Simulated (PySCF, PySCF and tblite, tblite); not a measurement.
# C₆H₁₁FO: conformers and averaged spectra, part 3 of 3

PySCF and tblite. Atoms count from 0. The steps go on from the part before.

### 10 The ensemble: properties at B3LYP/pcSseg-1 in methanol

The job: settings as JSON, then the geometry in Å.

```
{"job": {"study": "conf", "smiles": "F[C@@H]1CCCCCO1", "search": {"seed": 6142, "n_embed": 60, "ff_keep": 14, "window": 3.0, "nmax": 10, "temps": [250, 273.15, 298.15, 323.15, 373.15], "t_ref": 298.15, "order": 0.001}, "level": {"nmr": {"xc": "B3LYP", "basis": "pcSseg-1", "solvent": "methanol"}}, "kind": "conf"}, "charge": 0, "multiplicity": 1}
F     -1.861229     2.112783     0.054648
C     -1.209949     1.122580    -0.689868
C     -1.509305    -0.215126    -0.005372
C     -0.501085    -1.308115    -0.360967
C      0.752221    -1.261770     0.514634
C      1.668992    -0.082781     0.196246
C      0.966691     1.273018     0.265376
O      0.101153     1.468330    -0.849460
H     -1.655300     1.177503    -1.692841
H     -2.516104    -0.514558    -0.299448
H     -1.517796    -0.057369     1.075300
H     -0.982470    -2.278419    -0.224281
H     -0.219869    -1.218837    -1.412187
H      1.317106    -2.186012     0.374195
H      0.451771    -1.216829     1.564599
H      2.071777    -0.195664    -0.812154
H      2.505102    -0.076834     0.897774
H      0.420311     1.394034     1.205594
H      1.708177     2.073318     0.190748
```

The log of the run:

```text
conformer  sym    E(xTB)   E(DFT)   G(298.15 K)  weight  dipole/D
    1     C1      0.000    0.000    0.000   0.9375    2.946
    2     C1      1.434    1.674    1.804   0.0446    2.939
    3     C1      1.648    2.415    2.552   0.0126    2.598
    4     C1      3.046    3.794    3.554   0.0023    1.720
    5     C1      2.776    3.376    3.416   0.0029    2.248

mean shielding (ppm) by class
class atoms           250 K   273.15 K   298.15 K   323.15 K   373.15 K
  0 F  0            316.431    316.442    316.473    316.529    316.716
  1 C  1             62.501      62.53     62.568      62.61     62.707
  2 C  2            141.188    141.236    141.291    141.349    141.463
  3 C  3            155.395    155.421    155.454    155.492    155.577
  4 C  4            145.669    145.705    145.756    145.817    145.968
  5 C  5            145.529    145.563    145.605     145.65    145.749
  6 C  6            113.108    113.059    113.003    112.947    112.842
  7 O  7            228.423    228.351     228.27     228.19    228.048
  8 H  8               25.8     25.798     25.795     25.792     25.785
  9 H  9             29.373     29.381     29.392     29.404     29.431
 10 H  10            29.889     29.885     29.879     29.872     29.858
 11 H  11            30.056     30.054      30.05     30.047     30.039
 12 H  12            30.423     30.419     30.414     30.408     30.396
 13 H  13            29.777     29.785     29.796     29.807     29.832
 14 H  14            30.365     30.358     30.351     30.342     30.323
 15 H  15            30.166     30.163     30.159     30.154     30.143
 16 H  16            30.053     30.052     30.051      30.05     30.048
 17 H  17            27.666     27.663     27.659     27.655     27.645
 18 H  18            27.765     27.765     27.766     27.766     27.767
```

Wall time 4.2 min (1 thread of Arm Neoverse N1, shared host). This counts the runs that the step sums up.

The search (ETKDG and KDG, MMFF94s, GFN2-xTB) embedded 60 structures, kept 12 distinct ones after the force field and 9 after xTB; 5 were carried on (window 3.0 kcal/mol at the search's own energies). Energies: B3LYP/pcSseg-1 in methanol with D3(BJ).

The conformers at 298 K:

```
no.  group  mirror pair  ΔE xTB  ΔE DFT    ΔG  weight (%)  μ (D)     A, B, C (GHz)
  1     C1           no    0.00    0.00  0.00        93.7   2.95  3.19, 1.80, 1.33
  2     C1           no    1.43    1.67  1.80         4.5   2.94  2.59, 2.19, 1.60
  3     C1           no    1.65    2.42  2.55         1.3   2.60  2.92, 1.99, 1.46
  4     C1           no    3.05    3.79  3.55         0.2   1.72  2.52, 2.29, 1.62
  5     C1           no    2.78    3.38  3.42         0.3   2.25  2.95, 1.97, 1.44
```

Energies in kcal/mol. ΔG holds xTB vibrations and rotation, symmetry numbers and mirror pairs.

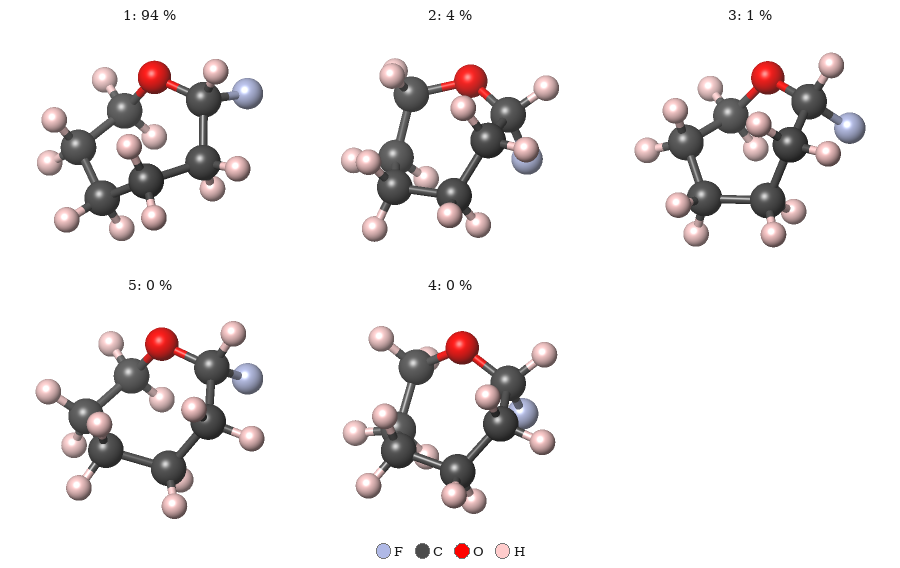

Conformers, most populated first.

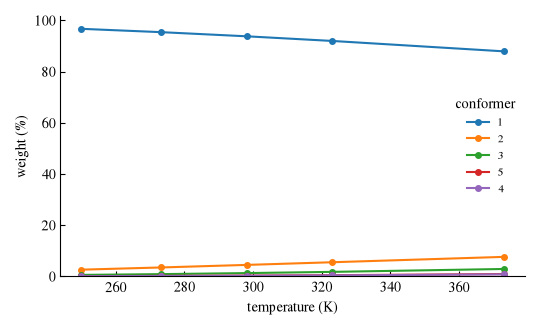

Weights against temperature.

Other ways of weighting, at the same temperature:

```
                                  scheme    1   2   3   5   4  mean μ (D)
                         DFT free energy   94   4   1   0   0        2.94
            DFT energy, symmetry counted   92   5   2   0   0        2.94
                        DFT energy alone   92   5   2   0   0        2.94
            xTB energy, symmetry counted   86   8   5   1   0        2.92
                         xTB free energy   88   6   4   1   1        2.92
                   lowest conformer only  100   0   0   0   0        2.95
                           equal weights   20  20  20  20  20        2.49
conformers found from three starts alone  100   0   0   0   0        2.94
```

Shifts against references run at the same level (1H TMS 31.81, 13C TMS 182.8 ppm of shielding), by class of atoms, at 298 K:

```
atoms                              environment      no. 1      no. 2      no. 3    average
   C1                 sp3 CH bonded to F and O      120.4      118.8      116.2      120.3
   C6                      sp3 CH2 bonded to O       69.5       76.5       67.0       69.8
   C2                        sp3 CH2 in a ring       41.8       36.8       38.6       41.5
   C5                        sp3 CH2 in a ring       37.4       34.5       35.0       37.2
   C4                        sp3 CH2 in a ring       37.2       36.8       29.0       37.1
   C3                        sp3 CH2 in a ring       27.5       26.4       22.1       27.4
   H8  hydrogen on an sp3 CH bonded to F and O       6.00       6.19       6.12       6.01
  H17       hydrogen on an sp3 CH2 bonded to O       4.13       4.43       4.19       4.15
  H18       hydrogen on an sp3 CH2 bonded to O       4.04       4.05       3.98       4.04
   H9         hydrogen on an sp3 CH2 in a ring       2.46       1.83       1.80       2.42
  H13         hydrogen on an sp3 CH2 in a ring       2.05       1.28       1.71       2.01
  H10         hydrogen on an sp3 CH2 in a ring       1.91       2.34       2.15       1.93
  H11         hydrogen on an sp3 CH2 in a ring       1.75       1.89       2.24       1.76
  H16         hydrogen on an sp3 CH2 in a ring       1.76       1.75       2.04       1.76
  H15         hydrogen on an sp3 CH2 in a ring       1.64       1.84       1.91       1.65
  H14         hydrogen on an sp3 CH2 in a ring       1.43       1.97       1.67       1.46
  H12         hydrogen on an sp3 CH2 in a ring       1.38       1.64       1.71       1.39
   F0                fluorine on an sp3 carbon  316.5 (σ)  308.9 (σ)  332.8 (σ)  316.5 (σ)
   O7                             ether oxygen  228.6 (σ)  221.5 (σ)  217.7 (σ)  228.3 (σ)
```

Effective distances for nuclear Overhauser effects, ⟨r⁻⁶⟩^(−1/6) over all pairs of two classes (Å): H9···H10 1.76; H11···H12 1.76; H13···H14 1.76; H15···H16 1.77; H17···H18 1.77; H9···H11 2.36; H10···H14 2.36; H8···H9 2.37.

### 11 What came out

This closing draws on all 3 parts.

| quantity | value |
| --- | --- |
| conformers | 5; the first in weight is no. 1 (C1), 94 % at 298 K |
| root-mean-square dipole | 2.94 D |
| averaged 13C shifts (B3LYP/pcSseg-1 in methanol) | 120.3, 69.8, 41.5, 37.2, 37.1, 27.4 ppm |
| averaged 1H shifts (B3LYP/pcSseg-1 in methanol) | 6.01, 4.15, 4.04, 2.42, 2.01, 1.93, 1.76, 1.76, 1.65, 1.46, 1.39 ppm |

What this shows: At 298 K conformer 1 holds 94 % of the ensemble (97 % at 250 K, 88 % at 373 K).
